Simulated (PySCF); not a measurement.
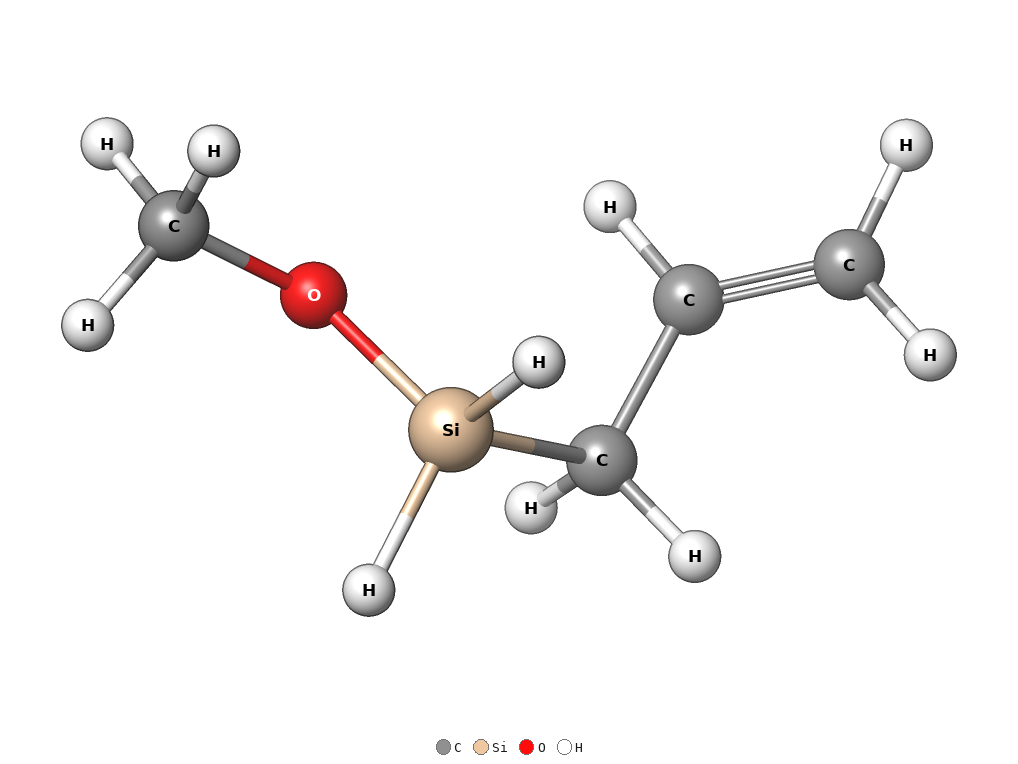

The geometry was computed by an optimisation with GFN2-xTB. No frequency run is at hand to confirm it as a minimum. Properties computed with B3LYP/def2-SVPD, gas phase (PySCF 2.14.0). Excitations: vertical, linear response.

Computed properties:

The species is C₄H₁₀OSi (`C=CC[SiH2]OC`).
- dipole moment: 1.02 D
- HOMO energy (Kohn–Sham orbital): −6.84 eV
- LUMO energy (Kohn–Sham orbital): −0.13 eV
- HOMO–LUMO gap: 6.71 eV
- mean static polarisability: 81.0 bohr³
- lowest vertical singlet excitation: 6.18 eV
- its oscillator strength: 0.148
- brightest of the 8 lowest singlets: 6.95 eV
- its oscillator strength: 0.18

The geometry is semi-empirical. Around Si such bond lengths and angles can be off by a tenth of an ångström or more and by several degrees, and values that hang on the shape move with them.

Timing: the TDDFT B3LYP/def2-SVPD run behind this (16 atoms in its input) took 36 s of wall time on one thread of Arm Neoverse V1, with a peak memory of 0.84 GiB. The host was shared with other jobs.
